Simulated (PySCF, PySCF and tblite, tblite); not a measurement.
**C₄H₆O₂: a path driven as rotation about a bond, and NMR exchange**

How fast is rotation about a bond in C₄H₆O₂ (`C/C(C=O)=C\O`), and when do the exchanging lines merge?

Programs: PySCF 2.14.0 with density-fitted response routines of our own, and tblite 0.8.0. All values are computed, except where a source is named. Atoms count from 0 throughout.

## Step 1: The starting structure

12 atoms, charge 0, multiplicity 1; geometry from: force field or distance geometry start.

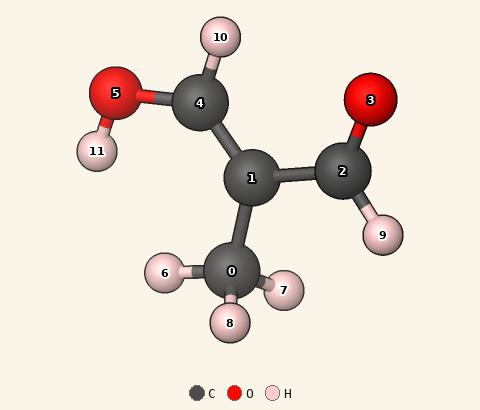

The starting geometry (carbon dark grey, oxygen red, hydrogen pink), atoms numbered.

## Step 2: GFN2-xTB relaxation, start minimum

Job settings and geometry (Å):

```
{"job": {"xc": "GFN2-xTB", "basis": "xTB", "kind": "relax"}, "charge": 0, "multiplicity": 1}
C     -0.657500    -1.083000     0.396500
C      0.216600     0.051300    -0.028300
C      1.695900    -0.222900     0.087900
O      2.554300     0.598300    -0.222300
C     -0.147200     1.254000    -0.461200
O     -1.428200     1.715200    -0.645800
H     -1.728300    -0.839600     0.302400
H     -0.466800    -1.958500    -0.216700
H     -0.472900    -1.348400     1.444300
H      1.944500    -1.224800     0.462700
H      0.559600     2.027600    -0.755500
H     -2.068800     1.030100    -0.389900
```

On the command line:

```bash
$ OMP_NUM_THREADS=1 python ens_run.py task.json out
```

One launch serves the whole session.

The log of the run:

```text
step      E/eV     max force
  0    -536.25853    1.989
  1    -536.32154    2.020
  2    -536.35564    0.457
  3    -536.36134    0.313
  4    -536.36478    0.146
  5    -536.36716    0.131
  6    -536.36811    0.102
  7    -536.36932    0.058
  8    -536.36979    0.056
  9    -536.37000    0.039
 10    -536.37010    0.028
 11    -536.37020    0.025
 12    -536.37030    0.024
 13    -536.37037    0.024
 14    -536.37045    0.032
 15    -536.37054    0.035
 16    -536.37062    0.029
 17    -536.37068    0.015
 18    -536.37070    0.011
 19    -536.37072    0.012
 20    -536.37074    0.014
 21    -536.37075    0.010
 22    -536.37076    0.008
 23    -536.37076    0.007
 24    -536.37077    0.006
 25    -536.37077    0.005
 26    -536.37077    0.004
 27    -536.37077    0.003
 28    -536.28129    1.372
 29    -536.34217    0.753
 30    -536.36453    0.639
 31    -536.37072    0.301
 32    -536.37252    0.223
 33    -536.37321    0.071
 34    -536.37344    0.037
 35    -536.37360    0.041
 36    -536.37374    0.042
 37    -536.37381    0.021
 38    -536.37387    0.017
 39    -536.37392    0.024
 40    -536.37397    0.025
 41    -536.37402    0.021
 42    -536.37407    0.023
 43    -536.37414    0.025
 44    -536.37421    0.030
 45    -536.37427    0.020
 46    -536.37431    0.018
 47    -536.37434    0.017
 48    -536.37437    0.021
 49    -536.37439    0.016
 50    -536.37442    0.012
 51    -536.37444    0.016
 52    -536.37448    0.023
 53    -536.37452    0.026
 54    -536.37458    0.029
 55    -536.37465    0.030
 56    -536.37478    0.044
 57    -536.37498    0.055
 58    -536.37526    0.063
 59    -536.37556    0.045
 60    -536.37586    0.052
 61    -536.37623    0.065
 62    -536.37693    0.133
 63    -536.37634    0.219
 64    -536.37851    0.135
 65    -536.37942    0.091
 66    -536.37897    0.275
 67    -536.38068    0.070
 68    -536.38110    0.053
 69    -536.38186    0.166
 70    -536.38243    0.066
 71    -536.38278    0.043
 72    -536.38321    0.055
 73    -536.38357    0.069
 74    -536.38432    0.102
 75    -536.38528    0.084
 76    -536.38589    0.104
 77    -536.38617    0.128
 78    -536.38686    0.050
 79    -536.38714    0.046
 80    -536.38742    0.038
 81    -536.38761    0.037
 82    -536.38782    0.032
 83    -536.38795    0.028
 84    -536.38793    0.050
 85    -536.38807    0.026
 86    -536.38812    0.022
 87    -536.38830    0.024
 88    -536.38839    0.029
 89    -536.38861    0.043
 90    -536.38878    0.040
 91    -536.38902    0.036
 92    -536.38915    0.032
 93    -536.38925    0.028
 94    -536.38931    0.018
 95    -536.38935    0.015
 96    -536.38937    0.011
 97    -536.38939    0.008
 98    -536.38940    0.008
 99    -536.38940    0.009
100    -536.38940    0.004
101    -536.38941    0.005
102    -536.38941    0.005
103    -536.38941    0.002
```

Relaxing gained 0.131 eV and moved the atoms by 0.49 Å on average (rms).

## Step 3: Relaxed scan, rotation

Job settings and geometry (Å):

```
{"job": {"xc": "GFN2-xTB", "basis": "xTB", "coordinate": [["t", [3, 2, 1, 0], 0.25], ["t", [3, 2, 1, 4], 0.25], ["t", [9, 2, 1, 0], 0.25], ["t", [9, 2, 1, 4], 0.25]], "kind": "drive"}, "charge": 0, "multiplicity": 1}
C     -0.684988    -1.043480     0.400813
C      0.268924     0.048336    -0.002756
C      1.697370    -0.132454     0.204747
O      2.558651     0.668531    -0.072983
C     -0.151389     1.202754    -0.555263
O     -1.413210     1.543209    -0.819008
H     -1.384765    -0.693541     1.161323
H     -1.255809    -1.404777    -0.455949
H     -0.136120    -1.884894     0.814877
H      1.961219    -1.107924     0.660548
H      0.559903     1.968149    -0.834645
H     -2.017207     0.834354    -0.554208
```

The log of the run:

```text
point  coordinate     E/eV
  0    -75.200     -536.36930
  1    -60.500     -536.31147
  2    -45.700     -536.21915
  3    -30.700     -536.11117
  4    -15.500     -536.01746
  5      0.100     -535.97098
  6     15.700     -535.99295
  7     31.100     -536.07682
  8     46.200     -536.19013
  9     61.000     -536.29636
 10     75.700     -536.37095
 11     90.200     -536.39704
```

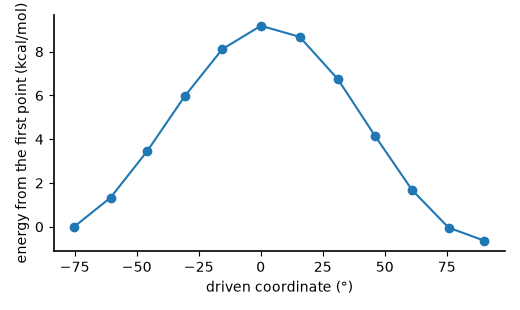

Energy along the scan.

## Step 4: Nudged elastic band, leg 1

The job, as its differences from that of step 3:

```diff
@@ -1,2 +1,2 @@
-{"job": {"xc": "GFN2-xTB", "basis": "xTB", "coordinate": [["t", [3, 2, 1, 0], 0.25], ["t", [3, 2, 1, 4], 0.25], ["t", [9, 2, 1, 0], 0.25], ["t", [9, 2, 1, 4], 0.25]], "kind": "drive"}, "charge": 0, "multiplicity": 1}
+{"job": {"xc": "GFN2-xTB", "basis": "xTB", "kind": "neb"}, "charge": 0, "multiplicity": 1}
 C     -0.684988    -1.043480     0.400813
```

The log of the run:

```text
image   E - E0 / eV
  0       0.0000
  1       0.0957
  2       0.3091
  3       0.4198
  4       0.2819
  5       0.0540
  6      -0.0094
```

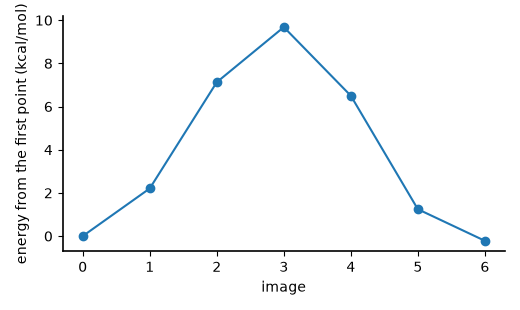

Energy along the band.

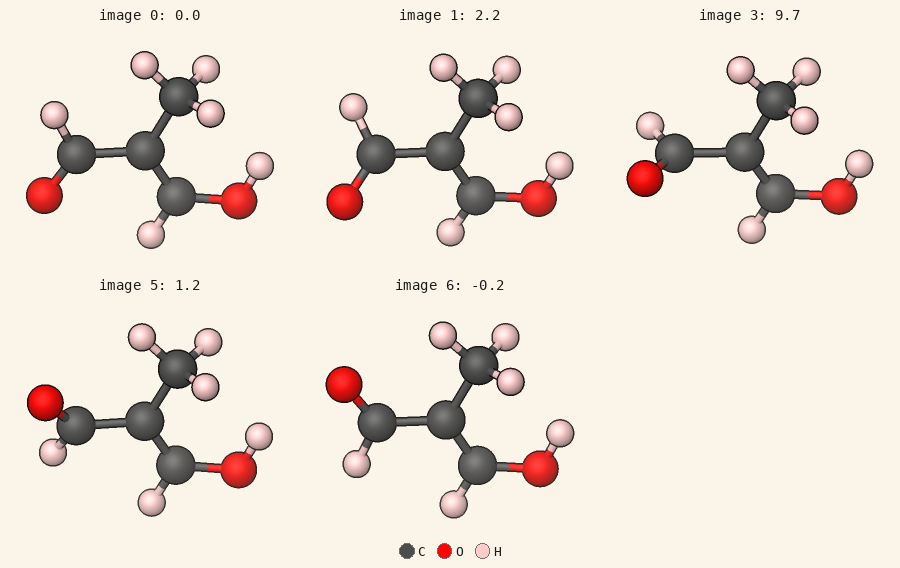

Images along the band, with energies in kcal/mol.

## Step 5: Saddle search, leg 1

Job settings and geometry (Å):

```
{"job": {"xc": "GFN2-xTB", "basis": "xTB", "kind": "saddle"}, "charge": 0, "multiplicity": 1}
C     -0.666336    -0.948983     0.567792
C      0.255821     0.085493    -0.034349
C      1.702286    -0.158977     0.213376
O      2.303480     0.165047     1.197185
C     -0.160641     1.137298    -0.732787
O     -1.447021     1.446113    -1.015812
H     -1.273368    -0.517499     1.363610
H     -1.325466    -1.372016    -0.191032
H     -0.080713    -1.757412     0.998068
H      2.204424    -0.732558    -0.596915
H      0.522904     1.860464    -1.152697
H     -2.035370     0.793031    -0.616438
```

The log of the run:

```text
step      E/eV     max force
  0    -535.96963   0.0322
  1    -535.96973   0.0550
  2    -535.96977   0.0161
  3    -535.96988   0.0054
  4    -535.96836   0.1995
  5    -535.96991   0.0144
  6    -535.97000   0.0214
  7    -535.97003   0.0482
  8    -535.97007   0.0062
  9    -535.97012   0.0131
 10    -535.97017   0.0156
 11    -535.97024   0.0090
 12    -535.97029   0.0245
 13    -535.97027   0.0037
lowest wavenumbers (cm-1): -202.8 32.5 176.7 212.5 255.9 350.8
```

Point group C1; 1 imaginary mode, 203i cm⁻¹, carried by H9, O3, C2. Steps downhill from it reached both ends.

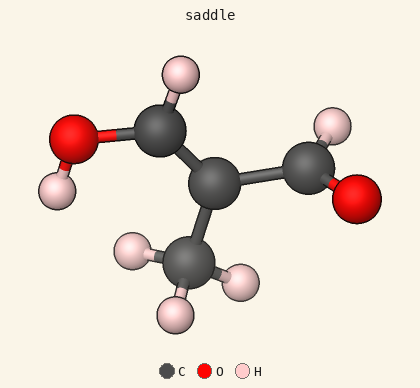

The saddle point.

## Step 6: DFT refinement, start: PBE0-D3(BJ)/def2-SVP

Job settings and geometry (Å):

```
{"job": {"xc": "PBE0", "basis": "def2-SVP", "kind": "refine"}, "charge": 0, "multiplicity": 1}
C     -0.684988    -1.043480     0.400813
C      0.268924     0.048336    -0.002756
C      1.697370    -0.132454     0.204747
O      2.558651     0.668531    -0.072983
C     -0.151389     1.202754    -0.555263
O     -1.413210     1.543209    -0.819008
H     -1.384765    -0.693541     1.161323
H     -1.255809    -1.404777    -0.455949
H     -0.136120    -1.884894     0.814877
H      1.961219    -1.107924     0.660548
H      0.559903     1.968149    -0.834645
H     -2.017207     0.834354    -0.554208
```

The log of the run:

```text
step      E/eV     max force
  0     -8323.74621   0.7514
  1     -8323.77194   0.1181
  2     -8323.77232   0.0122
```

It took 20 s on 1 thread of Intel Xeon Platinum 8488C, shared host; peak memory 0.56 GiB.

Gain 0.026 eV; displacement 0.02 Å root mean square.

**DFT refinement, saddle of leg 1: PBE0-D3(BJ)/def2-SVP**

Job settings and geometry (Å):

```
{"job": {"xc": "PBE0", "basis": "def2-SVP", "kind": "refine"}, "charge": 0, "multiplicity": 1}
C     -0.663717    -0.951630     0.567812
C      0.253686     0.081201    -0.040419
C      1.698075    -0.138330     0.246683
O      2.273024     0.225475     1.231987
C     -0.160043     1.120070    -0.759481
O     -1.443145     1.422027    -1.064527
H     -1.115446    -0.574362     1.486095
H     -1.456347    -1.234191    -0.125745
H     -0.098831    -1.846851     0.818000
H      2.225267    -0.730329    -0.533448
H      0.525731     1.840407    -1.180020
H     -2.038252     0.786512    -0.646937
```

The log of the run:

```text
step      E/eV     max force
  0     -8323.18880   0.8188
  1     -8323.22696   0.1839
  2     -8323.23108   0.2836
  3     -8323.23671   0.1200
  4     -8323.23850   0.2876
  5     -8323.23964   0.0385
  6     -8323.24225   0.0820
  7     -8323.24090   0.0195
  8     -8323.24240   0.0256
  9     -8323.24372   0.0338
 10     -8323.24485   0.0476
 11     -8323.24583   0.0733
 12     -8323.24644   0.1148
 13     -8323.24696   0.1808
 14     -8323.24752   0.1333
 15     -8323.24774   0.1379
 16     -8323.24755   0.1777
 17     -8323.24716   0.1872
 18     -8323.24648   0.3069
 19     -8323.24686   0.2971
 20     -8323.24787   0.0381
 21     -8323.24782   0.0902
 22     -8323.24788   0.0117
```

It took 2.6 min on 1 thread of Intel Xeon Platinum 8488C, shared host; peak memory 0.56 GiB.

Relaxing gained 0.059 eV and moved the atoms by 0.32 Å on average (rms).

**DFT refinement, end: PBE0-D3(BJ)/def2-SVP**

Job settings and geometry (Å):

```
{"job": {"xc": "PBE0", "basis": "def2-SVP", "kind": "refine"}, "charge": 0, "multiplicity": 1}
C     -0.687808    -0.854132     0.700961
C      0.268398     0.042767    -0.037960
C      1.693233    -0.164397     0.166292
O      2.180330    -1.003775     0.885072
C     -0.146280     1.015123    -0.869079
O     -1.418387     1.314621    -1.148565
H     -1.333926    -0.282808     1.368605
H     -1.308892    -1.428010     0.012051
H     -0.106707    -1.551047     1.299875
H      2.332755     0.533151    -0.410125
H      0.546341     1.656097    -1.397603
H     -2.012631     0.725108    -0.661537
```

The log of the run:

```text
step      E/eV     max force
  0     -8323.85638   0.8062
  1     -8323.88245   0.1323
  2     -8323.88290   0.0114
```

Wall time 22 s (1 thread of Intel Xeon Platinum 8488C, shared host); peak memory 0.55 GiB.

The energy fell by 0.027 eV, and the atoms moved 0.03 Å (root mean square).

## Step 7: Shieldings, start: revPBE/pcSseg-1

Job settings and geometry (Å):

```
{"job": {"kind": "nmr", "xc": "revPBE", "basis": "pcSseg-1", "pop": false}, "charge": 0, "multiplicity": 1}
C     -0.694299    -1.041631     0.399787
C      0.260041     0.044183    -0.001035
C      1.705923    -0.121135     0.200851
O      2.558670     0.688705    -0.082749
C     -0.150047     1.207249    -0.557036
O     -1.405614     1.551865    -0.822794
H     -1.407606    -0.713284     1.176455
H     -1.279298    -1.427593    -0.453905
H     -0.146903    -1.899542     0.818490
H      1.986989    -1.105567     0.662414
H      0.578161     1.974589    -0.835622
H     -2.003437     0.840424    -0.557360
```

The log of the run:

```text
coarse grid: 10240 points
cycle   1  E = -306.0779854384  dE =  8.123e-01  |g| = 9.946e-01  |ddm| = 3.157e+00
cycle   2  E = -304.8044628498  dE =  1.274e+00  |g| = 2.531e+00  |ddm| = 5.249e+00
cycle   3  E = -306.2095395308  dE = -1.405e+00  |g| = 5.303e-01  |ddm| = 4.821e+00
cycle   4  E = -306.2654722128  dE = -5.593e-02  |g| = 1.926e-01  |ddm| = 6.558e-01
cycle   5  E = -306.2695185732  dE = -4.046e-03  |g| = 1.140e-01  |ddm| = 2.347e-01
cycle   6  E = -306.2723755500  dE = -2.857e-03  |g| = 3.906e-02  |ddm| = 1.378e-01
cycle   7  E = -306.2727572402  dE = -3.817e-04  |g| = 1.158e-02  |ddm| = 3.787e-02
cycle   8  E = -306.2727876942  dE = -3.045e-05  |g| = 2.700e-03  |ddm| = 1.268e-02
cycle   9  E = -306.2727895572  dE = -1.863e-06  |g| = 1.063e-03  |ddm| = 4.511e-03
final grid: 99480 points
cycle  10  E = -306.3445258561  dE =  2.274e-05  |g| = 2.269e-02  |ddm| = 4.092e-02
cycle  11  E = -306.3438582030  dE =  6.677e-04  |g| = 6.244e-02  |ddm| = 7.192e-02
cycle  12  E = -306.3446158130  dE = -7.576e-04  |g| = 6.737e-03  |ddm| = 6.005e-02
cycle  13  E = -306.3446249348  dE = -9.122e-06  |g| = 1.484e-03  |ddm| = 6.735e-03
cycle  14  E = -306.3446253050  dE = -3.702e-07  |g| = 5.998e-04  |ddm| = 1.531e-03
cycle  15  E = -306.3446253794  dE = -7.440e-08  |g| = 2.665e-04  |ddm| = 8.658e-04
cycle  16  E = -306.3446253996  dE = -2.020e-08  |g| = 3.307e-05  |ddm| = 2.663e-04
cycle  17  E = -306.3446253999  dE = -2.281e-10  |g| = 1.240e-05  |ddm| = 4.561e-05
converged SCF energy = -306.3446253999

GIAO shielding tensors (ppm)
atom      isotropic    diamagn.    paramagn.     s11        s22        s33       span
  0 C      171.654     247.450     -75.795    156.791    174.426    183.746     26.955
  1 C       70.777     265.822    -195.044    -12.236     82.165    142.403    154.639
  2 C       -4.187     244.078    -248.265    -87.988      4.501     70.925    158.913
  3 O     -259.455     399.988    -659.443   -781.376   -341.891    344.903   1126.279
  4 C       22.343     251.897    -229.554    -70.909     29.401    108.537    179.446
  5 O      175.292     388.698    -213.406     96.556    141.817    287.503    190.948
  6 H       29.770      30.105      -0.336     25.727     27.862     35.719      9.992
  7 H       29.774      30.129      -0.355     25.746     27.928     35.646      9.900
  8 H       29.236      29.936      -0.700     26.393     26.757     34.557      8.164
  9 H       21.863      28.424      -6.561     19.947     21.589     24.053      4.106
 10 H       23.847      30.713      -6.865     21.239     24.033     26.269      5.030
 11 H       26.677      33.988      -7.310     19.813     27.948     32.272     12.460
```

It took 16 s on 1 thread of Intel Xeon Platinum 8488C, shared host; peak memory 0.51 GiB.

In short: HOMO -5.51 eV, LUMO -2.18 eV; dipole 4.03 D.

## Step 8: Shieldings, saddle of leg 1: revPBE/pcSseg-1

Job settings and geometry (Å):

```
{"job": {"kind": "nmr", "xc": "revPBE", "basis": "pcSseg-1", "pop": false}, "charge": 0, "multiplicity": 1}
C     -0.668274    -0.961847     0.590231
C      0.234606     0.067142    -0.022355
C      1.688038    -0.065825     0.316728
O      2.200239     0.417681     1.290409
C     -0.157904     1.075914    -0.814247
O     -1.407927     1.365631    -1.212810
H     -0.654174    -0.890337     1.690161
H     -1.716342    -0.860068     0.265374
H     -0.352571    -1.985338     0.326104
H      2.297243    -0.693168    -0.388898
H      0.562723     1.790253    -1.224604
H     -2.025658     0.739961    -0.816094
```

The log of the run:

```text
coarse grid: 10240 points
cycle   1  E = -306.0633660678  dE =  8.035e-01  |g| = 9.907e-01  |ddm| = 3.164e+00
cycle   2  E = -304.9435590234  dE =  1.120e+00  |g| = 2.491e+00  |ddm| = 3.734e+00
cycle   3  E = -306.2052253055  dE = -1.262e+00  |g| = 4.542e-01  |ddm| = 3.315e+00
cycle   4  E = -306.2478234637  dE = -4.260e-02  |g| = 1.659e-01  |ddm| = 4.902e-01
cycle   5  E = -306.2520013539  dE = -4.178e-03  |g| = 8.170e-02  |ddm| = 1.606e-01
cycle   6  E = -306.2534870518  dE = -1.486e-03  |g| = 3.022e-02  |ddm| = 8.734e-02
cycle   7  E = -306.2536877318  dE = -2.007e-04  |g| = 1.126e-02  |ddm| = 3.423e-02
cycle   8  E = -306.2537144186  dE = -2.669e-05  |g| = 1.935e-03  |ddm| = 1.027e-02
cycle   9  E = -306.2537151922  dE = -7.736e-07  |g| = 6.158e-04  |ddm| = 2.642e-03
final grid: 99480 points
cycle  10  E = -306.3256704691  dE =  3.493e-05  |g| = 2.328e-02  |ddm| = 3.202e-02
cycle  11  E = -306.3249158139  dE =  7.547e-04  |g| = 6.597e-02  |ddm| = 6.195e-02
cycle  12  E = -306.3257646818  dE = -8.489e-04  |g| = 6.830e-03  |ddm| = 4.971e-02
cycle  13  E = -306.3257748228  dE = -1.014e-05  |g| = 8.910e-04  |ddm| = 4.846e-03
cycle  14  E = -306.3257749612  dE = -1.384e-07  |g| = 3.536e-04  |ddm| = 9.580e-04
cycle  15  E = -306.3257749903  dE = -2.912e-08  |g| = 1.284e-04  |ddm| = 4.066e-04
cycle  16  E = -306.3257749940  dE = -3.772e-09  |g| = 3.623e-05  |ddm| = 1.274e-04
cycle  17  E = -306.3257749943  dE = -2.643e-10  |g| = 1.047e-05  |ddm| = 4.134e-05
converged SCF energy = -306.3257749943

GIAO shielding tensors (ppm)
atom      isotropic    diamagn.    paramagn.     s11        s22        s33       span
  0 C      170.454     245.870     -75.416    152.067    176.136    183.160     31.093
  1 C       69.191     266.606    -197.415    -12.113     89.784    129.901    142.013
  2 C      -19.691     246.990    -266.681   -108.636    -34.329     83.891    192.527
  3 O     -403.312     398.385    -801.697  -1075.309   -471.326    336.700   1412.009
  4 C       40.893     249.177    -208.284    -48.456     57.847    113.288    161.744
  5 O      214.524     388.319    -173.795    135.873    209.423    298.277    162.404
  6 H       29.727      29.105       0.622     24.954     27.611     36.618     11.664
  7 H       29.809      31.342      -1.534     26.006     29.799     33.621      7.616
  8 H       29.620      28.978       0.642     25.526     27.421     35.915     10.389
  9 H       20.653      27.585      -6.932     18.587     19.358     24.012      5.425
 10 H       25.286      29.982      -4.696     23.294     24.818     27.747      4.453
 11 H       27.772      34.298      -6.526     20.115     29.150     34.050     13.935
```

Run time: 20 s. Hardware: 1 thread of Intel Xeon Platinum 8488C, shared host; peak memory 0.51 GiB.

Key values: HOMO -5.50 eV, LUMO -2.03 eV; dipole 2.82 D.

The fields below are evaluated on a grid from the run's orbitals.

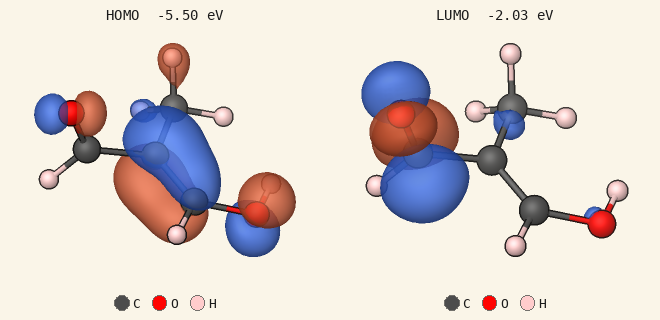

revPBE/pcSseg-1 orbitals near the gap, drawn at the value that encloses 70 % of each; the two colours are the two signs.

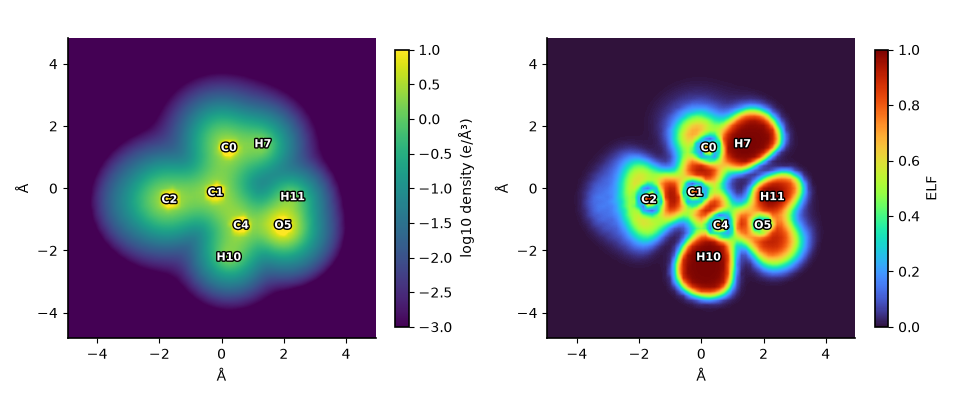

Density (left) and ELF (right) in a plane through or near 8 of the atoms.

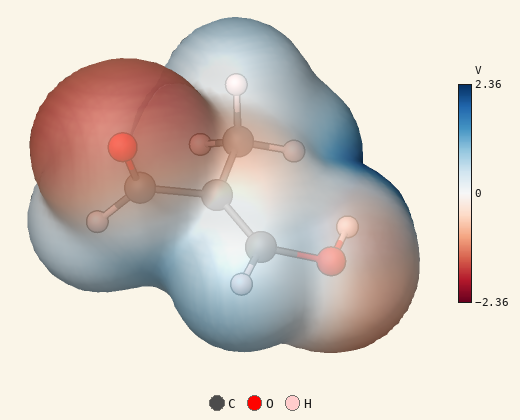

The potential that a unit positive charge feels on the 0.002 e/bohr³ surface, from -1.49 V near O3 to 2.36 V near H11.

(Part 1 of 2 ends here.)
